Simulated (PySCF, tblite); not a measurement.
# C₅H₁₂B₂Si: geometry, infrared bands and NMR shifts

What infrared bands and NMR shifts should C₅H₁₂B₂Si (`C=C/C([SiH3])=C\BBC`) show?

Computed with tblite 0.8.0 and PySCF 2.14.0, with density-fitted response routines of our own, on a single molecule in the gas phase. Atoms count from 0, in the outputs and in this text.

### 1 Starting geometry

20 atoms, charge 0, multiplicity 1; geometry from: force field or distance geometry start.

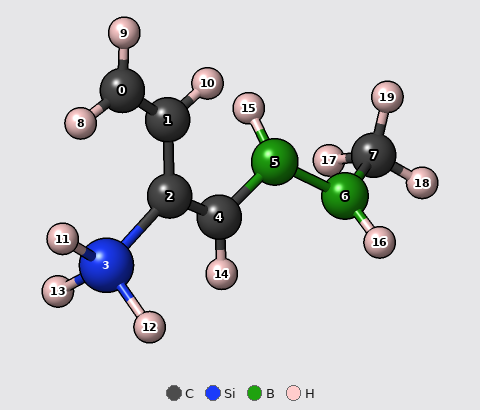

As it starts; carbon dark grey, silicon blue, boron green, hydrogen pink, atoms numbered.

### 2 Optimising the geometry with GFN2-xTB

What the job is given:

```
{"job": {"kind": "relax", "xc": "GFN2-xTB", "basis": "xTB"}, "charge": 0, "multiplicity": 1}
C     -1.763800     2.358100     1.299700
C     -0.936500     1.445600     0.847500
C     -1.308300     0.292900     0.063400
Si    -3.024800    -0.070400    -0.480000
C     -0.355100    -0.545300    -0.303800
B      1.140100    -0.310000     0.092600
B      2.222000    -1.557800    -0.164000
C      3.703800    -1.249400    -0.635600
H     -2.839900     2.309600     1.087200
H     -1.421900     3.193100     1.898000
H      0.106900     1.565100     1.114300
H     -4.028400     0.782100     0.177400
H     -3.376100    -1.453600    -0.069600
H     -3.147100     0.064700    -1.925700
H     -0.594000    -1.412700    -0.910400
H      1.578200     0.768100    -0.159200
H      1.923200    -2.620500     0.241200
H      3.611000    -0.845600    -1.668000
H      4.285500    -2.174100    -0.676100
H      4.219900    -0.529200     0.040800
```

The run is started by

```sh
> OMP_NUM_THREADS=1 python probes_run.py task.json out
```

This one command runs all jobs of the session in turn.

The program printed:

```text
step      E/eV     max force
  0    -568.19612    2.261
  1    -568.38992    1.605
  2    -568.54790    1.037
  3    -568.63225    0.647
  4    -568.67553    0.481
  5    -568.69456    0.346
  6    -568.71001    0.288
  7    -568.72466    0.373
  8    -568.73526    0.253
  9    -568.74308    0.236
 10    -568.75046    0.206
 11    -568.75838    0.266
 12    -568.76590    0.222
 13    -568.77295    0.209
 14    -568.77995    0.205
 15    -568.78735    0.249
 16    -568.79499    0.262
 17    -568.80220    0.195
 18    -568.80860    0.163
 19    -568.81411    0.195
 20    -568.81899    0.233
 21    -568.82370    0.176
 22    -568.82848    0.172
 23    -568.83380    0.213
 24    -568.84045    0.231
 25    -568.84920    0.283
 26    -568.85929    0.231
 27    -568.86806    0.185
 28    -568.87388    0.185
 29    -568.87824    0.178
 30    -568.88291    0.171
 31    -568.88707    0.338
 32    -568.89360    0.203
 33    -568.90104    0.169
 34    -568.90500    0.159
 35    -568.91048    0.186
 36    -568.91498    0.156
 37    -568.91841    0.106
 38    -568.92044    0.104
 39    -568.92276    0.105
 40    -568.92553    0.118
 41    -568.92858    0.127
 42    -568.93157    0.147
 43    -568.93485    0.176
 44    -568.93887    0.195
 45    -568.94334    0.179
 46    -568.94734    0.140
 47    -568.95029    0.133
 48    -568.95256    0.186
 49    -568.95476    0.136
 50    -568.95757    0.126
 51    -568.95969    0.113
 52    -568.96343    0.159
 53    -568.96784    0.188
 54    -568.97367    0.199
 55    -568.97965    0.188
 56    -568.98496    0.150
 57    -568.98883    0.188
 58    -568.99397    0.196
 59    -568.99945    0.153
 60    -569.00845    0.136
 61    -569.01211    0.140
 62    -569.01726    0.192
 63    -569.02127    0.169
 64    -569.02470    0.187
 65    -569.02832    0.147
 66    -569.03126    0.092
 67    -569.03349    0.087
 68    -569.03487    0.092
 69    -569.03708    0.092
 70    -569.03875    0.087
 71    -569.03999    0.070
 72    -569.04096    0.073
 73    -569.04194    0.070
 74    -569.04280    0.071
 75    -569.04348    0.063
 76    -569.04406    0.066
 77    -569.04466    0.058
 78    -569.04530    0.067
 79    -569.04586    0.055
 80    -569.04634    0.043
 81    -569.04672    0.046
 82    -569.04714    0.041
 83    -569.04768    0.044
 84    -569.04819    0.040
 85    -569.04861    0.041
 86    -569.04903    0.045
 87    -569.04952    0.052
 88    -569.05003    0.071
 89    -569.05044    0.043
 90    -569.05077    0.034
 91    -569.05094    0.029
 92    -569.05107    0.026
 93    -569.05133    0.030
 94    -569.05154    0.035
 95    -569.05172    0.037
 96    -569.05189    0.037
 97    -569.05213    0.048
 98    -569.05252    0.055
 99    -569.05316    0.054
100    -569.05403    0.061
101    -569.05500    0.079
102    -569.05525    0.104
103    -569.05634    0.084
104    -569.05704    0.076
105    -569.05842    0.077
106    -569.06029    0.075
107    -569.06137    0.074
108    -569.06297    0.091
109    -569.06475    0.109
110    -569.06702    0.105
111    -569.07030    0.165
112    -569.07278    0.121
113    -569.07541    0.094
114    -569.07706    0.099
115    -569.07950    0.090
116    -569.08138    0.094
117    -569.08272    0.090
118    -569.08415    0.100
119    -569.08627    0.113
120    -569.08890    0.157
121    -569.09245    0.165
122    -569.09518    0.133
123    -569.09819    0.182
124    -569.10034    0.142
125    -569.10266    0.093
126    -569.10615    0.133
127    -569.10934    0.207
128    -569.11198    0.134
129    -569.11432    0.127
130    -569.11654    0.098
131    -569.11804    0.129
132    -569.11986    0.093
133    -569.12179    0.101
134    -569.12304    0.140
135    -569.12459    0.133
136    -569.12648    0.106
137    -569.12704    0.206
138    -569.12944    0.089
139    -569.13050    0.071
140    -569.13184    0.064
141    -569.13287    0.056
142    -569.13366    0.082
143    -569.13322    0.132
144    -569.13494    0.045
145    -569.13541    0.045
146    -569.13693    0.072
147    -569.13776    0.077
148    -569.13919    0.088
149    -569.14034    0.061
150    -569.14114    0.050
151    -569.14176    0.064
152    -569.14247    0.058
153    -569.14376    0.104
154    -569.14585    0.153
155    -569.14829    0.164
156    -569.14994    0.084
157    -569.15052    0.070
158    -569.15129    0.053
159    -569.15179    0.054
160    -569.15243    0.045
161    -569.15296    0.045
162    -569.15338    0.045
163    -569.15374    0.046
164    -569.15414    0.043
165    -569.15450    0.037
166    -569.15480    0.038
167    -569.15507    0.035
168    -569.15534    0.035
169    -569.15563    0.036
170    -569.15592    0.034
171    -569.15619    0.036
172    -569.15645    0.032
173    -569.15673    0.029
174    -569.15703    0.035
175    -569.15738    0.039
176    -569.15774    0.054
177    -569.15810    0.053
178    -569.15848    0.037
179    -569.15894    0.030
180    -569.15912    0.028
181    -569.15932    0.026
182    -569.15944    0.028
183    -569.15956    0.028
184    -569.15968    0.026
185    -569.15981    0.021
186    -569.15995    0.022
187    -569.16011    0.024
188    -569.16027    0.020
189    -569.16040    0.024
190    -569.16053    0.025
191    -569.16064    0.022
192    -569.16072    0.019
193    -569.16080    0.016
194    -569.16087    0.022
195    -569.16096    0.022
196    -569.16109    0.026
197    -569.16122    0.023
198    -569.16134    0.022
199    -569.16145    0.019
200    -569.16155    0.021
201    -569.16164    0.020
202    -569.16171    0.018
203    -569.16176    0.015
204    -569.16181    0.012
205    -569.16186    0.013
206    -569.16192    0.016
207    -569.16199    0.017
208    -569.16205    0.017
209    -569.16211    0.018
210    -569.16216    0.016
211    -569.16221    0.015
212    -569.16225    0.013
213    -569.16229    0.011
214    -569.16231    0.012
215    -569.16233    0.012
216    -569.16235    0.011
217    -569.16237    0.011
218    -569.16239    0.012
219    -569.16240    0.012
220    -569.16242    0.014
221    -569.16245    0.015
222    -569.16250    0.019
223    -569.16256    0.021
224    -569.16264    0.028
225    -569.16275    0.029
226    -569.16285    0.022
227    -569.16294    0.023
228    -569.16301    0.020
229    -569.16306    0.016
230    -569.16311    0.014
231    -569.16314    0.013
232    -569.16317    0.013
233    -569.16319    0.012
234    -569.16321    0.011
235    -569.16325    0.015
236    -569.16328    0.014
237    -569.16332    0.016
238    -569.16335    0.016
239    -569.16339    0.019
240    -569.16345    0.021
241    -569.16353    0.023
242    -569.16363    0.026
243    -569.16373    0.026
244    -569.16383    0.030
245    -569.16391    0.048
246    -569.16404    0.033
247    -569.16421    0.036
248    -569.16434    0.023
249    -569.16444    0.024
250    -569.16451    0.018
251    -569.16456    0.024
252    -569.16461    0.019
253    -569.16467    0.016
254    -569.16472    0.016
255    -569.16478    0.024
256    -569.16485    0.027
257    -569.16492    0.029
258    -569.16495    0.017
259    -569.16497    0.010
```

The steps of the relaxation: (not every step is listed)

| step | energy from step 0 (eV) | largest force (eV/Å) |
| --- | --- | --- |
| 0 | 0.0000 | 2.2612 |
| 1 | -0.1938 | 1.6046 |
| 2 | -0.3518 | 1.0365 |
| 3 | -0.4361 | 0.6469 |
| 4 | -0.4794 | 0.4814 |
| 5 | -0.4984 | 0.3459 |
| 6 | -0.5139 | 0.2883 |
| 7 | -0.5285 | 0.3734 |
| 8 | -0.5391 | 0.2527 |
| 32 | -0.6975 | 0.2030 |
| 56 | -0.7888 | 0.1505 |
| 80 | -0.8502 | 0.0427 |
| 104 | -0.8609 | 0.0762 |
| 128 | -0.9159 | 0.1336 |
| 152 | -0.9464 | 0.0582 |
| 176 | -0.9616 | 0.0535 |
| 200 | -0.9654 | 0.0207 |
| 224 | -0.9665 | 0.0279 |
| 248 | -0.9682 | 0.0226 |
| 254 | -0.9686 | 0.0162 |
| 255 | -0.9687 | 0.0235 |
| 256 | -0.9687 | 0.0269 |
| 257 | -0.9688 | 0.0293 |
| 258 | -0.9688 | 0.0171 |
| 259 | -0.9689 | 0.0102 |

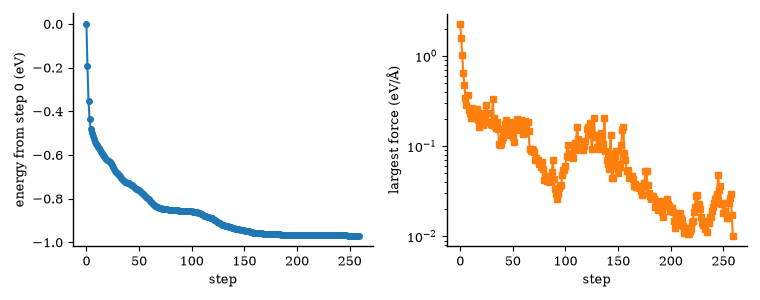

Energy and largest force along the relaxation.

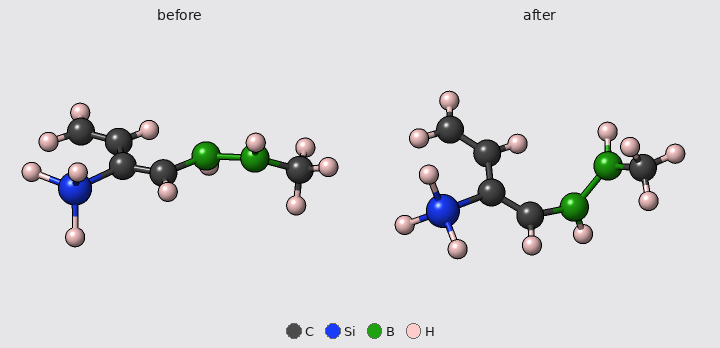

Before and after, at one scale.

Distances of close pairs at the start and the end, largest changes first:

| bond | before (Å) | after (Å) | change (Å) |
| --- | --- | --- | --- |
| C2–Si3 | 1.837 | 1.889 | +0.052 |
| B5–B6 | 1.671 | 1.633 | -0.039 |
| C2–C4 | 1.321 | 1.348 | +0.027 |
| C7–H19 | 1.115 | 1.088 | -0.026 |
| C7–H17 | 1.112 | 1.087 | -0.025 |
| C0–H8 | 1.098 | 1.077 | -0.021 |
| Si3–H12 | 1.485 | 1.467 | -0.018 |
| C4–B5 | 1.565 | 1.548 | -0.017 |

The next job starts from the end point, and lists it.

### 3 Vibrational analysis with GFN2-xTB

What the job is given:

```
{"job": {"kind": "ir", "xc": "GFN2-xTB", "basis": "xTB"}, "charge": 0, "multiplicity": 1}
C     -1.717673     1.661542     1.775877
C     -0.803979     1.181082     0.940098
C     -1.080214     0.423918    -0.268375
Si    -2.853397    -0.063995    -0.697689
C     -0.053258     0.106422    -1.081966
B      1.464061     0.379541    -0.945740
B      2.399778    -0.393094     0.146668
C      2.969124    -1.851041    -0.077953
H     -2.773226     1.533320     1.603641
H     -1.442448     2.211018     2.660711
H      0.248391     1.349751     1.143804
H     -3.446901    -0.847045     0.391307
H     -2.819571    -0.885174    -1.912876
H     -3.682619     1.119791    -0.950525
H     -0.298415    -0.429759    -1.997424
H      1.908735     1.122520    -1.744902
H      2.681459     0.091333     1.183369
H      2.895924    -2.222442    -1.097166
H      2.394807    -2.529393     0.554783
H      4.004273    -1.947614     0.244140
```

The program printed:

```text
mode    cm-1     km/mol
  1      21.1      2.25
  2      43.2      1.01
  3      69.2      1.54
  4      82.7      1.33
  5     123.3      0.25
  6     140.4      0.42
  7     154.7      0.08
  8     206.7      1.02
  9     210.8      0.42
 10     238.3      7.86
 11     343.5      7.47
 12     389.3      3.77
 13     477.7     11.48
 14     531.7     80.43
 15     564.2     42.45
 16     600.6     26.94
 17     642.8     20.26
 18     670.6     21.76
 19     685.0     26.01
 20     714.0     29.46
 21     775.9      7.15
 22     790.2    360.37
 23     796.6    172.54
 24     804.6    351.16
 25     822.6     59.03
 26     849.5     12.99
 27     876.6     21.56
 28     911.9     13.10
 29     968.4      6.07
 30    1002.3     15.08
 31    1007.5      8.15
 32    1056.7     32.00
 33    1113.6     60.43
 34    1137.7      3.73
 35    1276.6      4.18
 36    1294.0      7.53
 37    1369.7     13.13
 38    1410.2      1.06
 39    1481.7      4.21
 40    1499.4      2.60
 41    1576.3     53.79
 42    1665.4     14.69
 43    2222.4    423.47
 44    2225.5    399.77
 45    2232.3    122.72
 46    2553.9    151.27
 47    2562.9    123.21
 48    2969.0     34.32
 49    2990.0     20.53
 50    3019.9     35.85
 51    3024.3     45.52
 52    3033.7     35.99
 53    3098.1     19.26
 54    3121.6     61.19
```

The strongest bands and the atoms that carry them (share of the mass-weighted mode):

| cm⁻¹ | km/mol | atoms |
| --- | --- | --- |
| 790 | 360.4 | H11 44 %, H13 40 % |
| 797 | 172.5 | H12 54 %, H11 23 %, H13 18 % |
| 805 | 351.2 | H12 34 %, H13 33 %, H11 23 % |
| 2222 | 423.5 | H13 70 %, H12 22 % |
| 2226 | 399.8 | H12 51 %, H11 38 % |
| 2232 | 122.7 | H11 55 %, H12 24 %, H13 20 % |
| 2554 | 151.3 | H15 92 % |
| 2563 | 123.2 | H16 92 % |

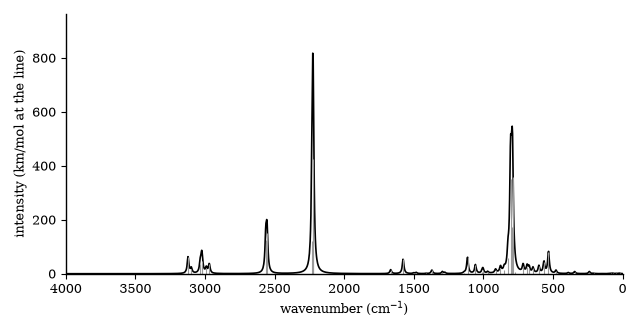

The infrared spectrum from these modes, unscaled. Lines are broadened to a width of 14 cm⁻¹ (Lorentzian).

### 4 NMR shieldings: PBE0/pcSseg-1

Same as in step 3 but for these lines:

```diff
@@ -1,2 +1,2 @@
-{"job": {"kind": "ir", "xc": "GFN2-xTB", "basis": "xTB"}, "charge": 0, "multiplicity": 1}
+{"job": {"kind": "nmr", "xc": "PBE0", "basis": "pcSseg-1"}, "charge": 0, "multiplicity": 1}
 C     -1.717673     1.661542     1.775877
```

Method: GIAO PBE0/pcSseg-1 NMR shielding, non-relativistic, gas phase.

The program printed:

```text
coarse grid: 16672 points
cycle   1  E = -536.2731218471  dE =  5.914e-01  |g| = 4.296e-01  |ddm| = 3.987e+00
cycle   2  E = -536.2739135416  dE = -7.917e-04  |g| = 4.375e-01  |ddm| = 8.429e-01
cycle   3  E = -536.3258769165  dE = -5.196e-02  |g| = 5.227e-02  |ddm| = 4.562e-01
cycle   4  E = -536.3262610339  dE = -3.841e-04  |g| = 3.855e-02  |ddm| = 8.361e-02
cycle   5  E = -536.3266449753  dE = -3.839e-04  |g| = 7.448e-03  |ddm| = 3.770e-02
cycle   6  E = -536.3266601887  dE = -1.521e-05  |g| = 1.983e-03  |ddm| = 9.701e-03
cycle   7  E = -536.3266612405  dE = -1.052e-06  |g| = 5.774e-04  |ddm| = 2.715e-03
final grid: 154848 points
cycle   8  E = -536.3706248915  dE = -3.791e-05  |g| = 8.024e-03  |ddm| = 3.186e-02
cycle   9  E = -536.3706204348  dE =  4.457e-06  |g| = 9.014e-03  |ddm| = 1.648e-02
cycle  10  E = -536.3706423572  dE = -2.192e-05  |g| = 1.445e-03  |ddm| = 9.330e-03
cycle  11  E = -536.3706429130  dE = -5.558e-07  |g| = 2.870e-04  |ddm| = 1.581e-03
cycle  12  E = -536.3706429345  dE = -2.142e-08  |g| = 8.385e-05  |ddm| = 3.565e-04
cycle  13  E = -536.3706429364  dE = -1.902e-09  |g| = 3.137e-05  |ddm| = 1.127e-04
cycle  14  E = -536.3706429366  dE = -2.229e-10  |g| = 1.144e-05  |ddm| = 3.627e-05
converged SCF energy = -536.3706429366

GIAO shielding tensors (ppm)
atom      isotropic    diamagn.    paramagn.     s11        s22        s33       span
  0 C       63.160     255.161    -192.001    -37.905     66.569    160.816    198.721
  1 C       34.942     258.362    -223.420    -75.956     43.224    137.558    213.514
  2 C       45.102     259.997    -214.894    -42.196     16.261    161.243    203.439
  3 Si     422.659     882.146    -459.487    370.473    428.973    468.529     98.056
  4 C       19.217     259.064    -239.847    -89.660     26.273    121.038    210.699
  5 B       -0.504     195.809    -196.314   -107.405    -11.928    117.820    225.225
  6 B        0.493     195.949    -195.456   -102.460    -22.757    126.696    229.156
  7 C      173.346     251.567     -78.221    142.236    172.866    204.937     62.701
  8 H       26.352      32.250      -5.898     23.866     25.098     30.093      6.227
  9 H       26.218      30.211      -3.992     24.457     25.207     28.991      4.534
 10 H       25.004      35.434     -10.430     23.085     23.611     28.316      5.232
 11 H       27.380      30.187      -2.807     24.434     25.864     31.843      7.409
 12 H       27.740      29.659      -1.919     24.737     26.605     31.877      7.140
 13 H       27.288      29.378      -2.090     24.288     25.625     31.950      7.662
 14 H       24.459      33.551      -9.092     20.054     25.400     27.924      7.869
 15 H       21.946      30.102      -8.156     12.144     24.832     28.862     16.718
 16 H       22.117      31.284      -9.167     12.165     25.198     28.987     16.821
 17 H       30.078      30.992      -0.913     27.097     29.286     33.852      6.755
 18 H       30.922      31.120      -0.198     27.204     29.018     36.544      9.340
 19 H       30.323      27.216       3.107     26.416     28.153     36.401      9.986
```

It took 97 s on 1 thread of Intel Xeon at 2.50GHz, shared host; peak memory 0.93 GiB.

Shifts follow as δ = σ(reference) − σ, with reference shieldings (ppm) from runs at the same level and on the same kind of geometry: ¹H TMS 31.72, ¹³C TMS 186.9, ²⁹Si TMS 349.2, ¹¹B BF3·OEt2 100.1. The references are single molecules in the gas phase. Atoms listed in one row are averaged.

| atoms | environment | σ (ppm) | δ (ppm) | δ scaled to CDCl3 |
| --- | --- | --- | --- | --- |
| C4 | alkene CH | 19.2 | 167.7 | 161.8 |
| C1 | alkene CH | 34.9 | 152.0 | 146.4 |
| C2 | fully substituted alkene carbon | 45.1 | 141.8 | 136.5 |
| C0 | terminal =CH2 carbon | 63.2 | 123.8 | 118.9 |
| C7 | methyl carbon bonded to B | 173.3 | 13.6 | 11.3 |
| H15 | hydrogen on a boron bonded to C, B | 21.95 | 9.77 | – |
| H16 | hydrogen on a boron bonded to C, B | 22.12 | 9.60 | – |
| H14 | hydrogen on an alkene CH | 24.46 | 7.26 | 6.95 |
| H10 | hydrogen on an alkene CH | 25.00 | 6.71 | 6.43 |
| H9 | hydrogen on a terminal =CH2 carbon | 26.22 | 5.50 | 5.29 |
| H8 | hydrogen on a terminal =CH2 carbon | 26.35 | 5.36 | 5.16 |
| H11, H12, H13 | hydrogen on a silicon bonded to C | 27.47 | 4.25 | – |
| H17, H18, H19 | hydrogen on a methyl carbon bonded to B | 30.44 | 1.28 | 1.31 |
| Si3 | silicon bonded to C, 3 H | 422.7 | -73.5 | – |
| B5 | boron bonded to C, B, H | -0.5 | 100.6 | – |
| B6 | boron bonded to C, B, H | 0.5 | 99.6 | – |

The scaled column applies a straight-line fit of computed shieldings to shifts measured in CDCl3 (root-mean-square error 0.16 ppm for H, 1.9 ppm for C).

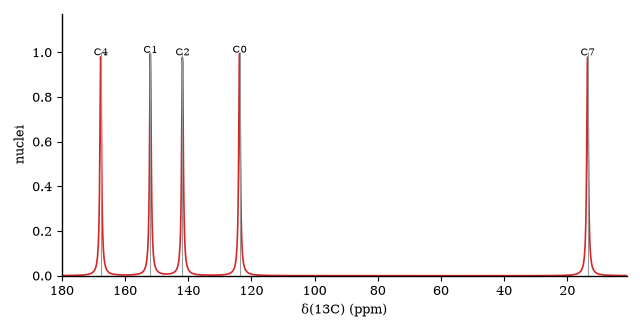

¹³C lines at the computed shifts, without couplings. Lines are broadened to a width of 0.62 ppm (Lorentzian).

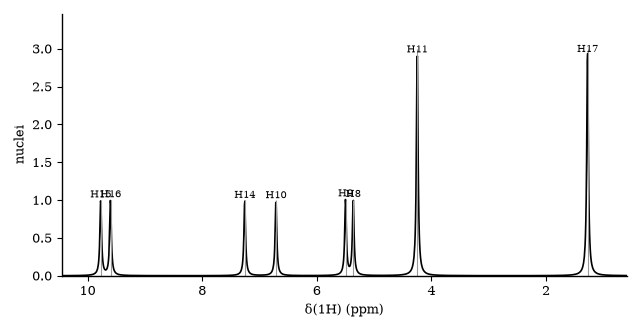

¹H lines at the computed shifts, without couplings. Lines are broadened to a width of 0.03 ppm (Lorentzian).

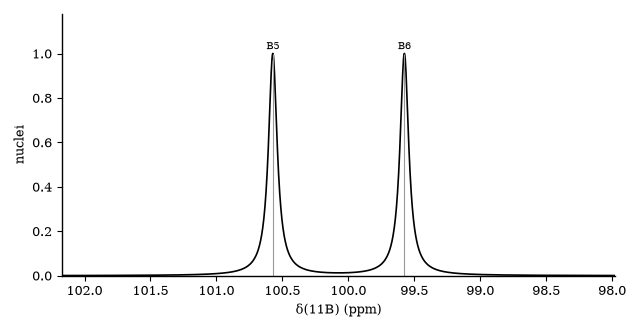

¹¹B lines at the computed shifts, without couplings. Lines are broadened to a width of 0.08 ppm (Lorentzian).

Charges from the same density, by scheme (e):

| atoms | Mulliken | IAO | Hirshfeld | ESP fit |
| --- | --- | --- | --- | --- |
| C0 | -0.16 | -0.32 | -0.10 | -0.51 |
| C1 | -0.17 | -0.13 | -0.05 | 0.06 |
| C2 | -0.40 | -0.26 | -0.09 | -0.18 |
| Si3 | 0.53 | 0.59 | 0.30 | 0.30 |
| C4 | -0.27 | -0.23 | -0.10 | -0.20 |
| B5 | 0.16 | 0.03 | 0.10 | 0.14 |
| B6 | 0.10 | 0.07 | 0.12 | 0.35 |
| C7 | -0.52 | -0.55 | -0.18 | -0.61 |

IAO charges:

C0 -0.32; C1 -0.13; C2 -0.26; Si3 0.59; C4 -0.23; B5 0.03; B6 0.07; C7 -0.55; H8 0.14; H9 0.16; H10 0.14; H11 -0.12; H12 -0.12; H13 -0.12; H14 0.16; H15 0.04; H16 0.03; H17 0.14; H18 0.18; H19 0.16

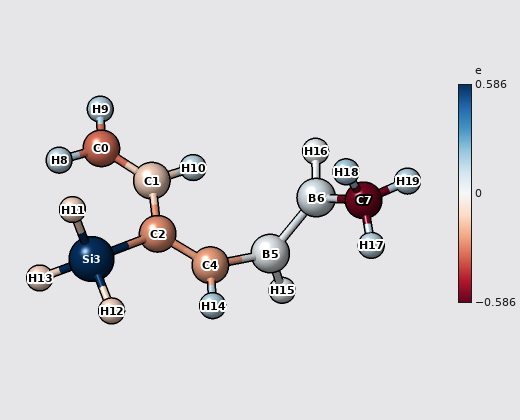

IAO charges, as colours on the atoms.

Mayer bond orders: C0–C1 1.93, C1–C2 1.07, C2–Si3 0.87, C2–C4 1.82, C4–B5 0.98, B5–B6 1.05, B6–C7 1.05.

### 5 What came out

| quantity | value |
| --- | --- |
| strongest single infrared mode (GFN2-xTB) | 2222 cm⁻¹, 423 km/mol |
| zero-point energy (GFN2-xTB) | 92.1 kcal/mol |
| ¹³C shifts against TMS (PBE0/pcSseg-1) | 167.7, 152.0, 141.8, 123.8, 13.6 ppm |
| ¹H shifts against TMS (PBE0/pcSseg-1, means over atoms taken as alike) | 9.77, 9.60, 7.26, 6.71, 5.50, 5.36, 4.25, 1.28 ppm |
| ²⁹Si shifts against TMS (PBE0/pcSseg-1) | -73.5 ppm |
| ¹¹B shifts against BF3·OEt2 (PBE0/pcSseg-1) | 100.6, 99.6 ppm |

What this shows: Relaxing lowered the energy by 0.969 eV in 259 steps; the close pair that moved most is C2–Si3, from 1.837 to 1.889 Å. All 54 modes are real, so the xTB geometry is a minimum. GFN2-xTB is a fitted tight-binding method: band positions and strengths are rough. Its intensities can rank the bands wrongly.
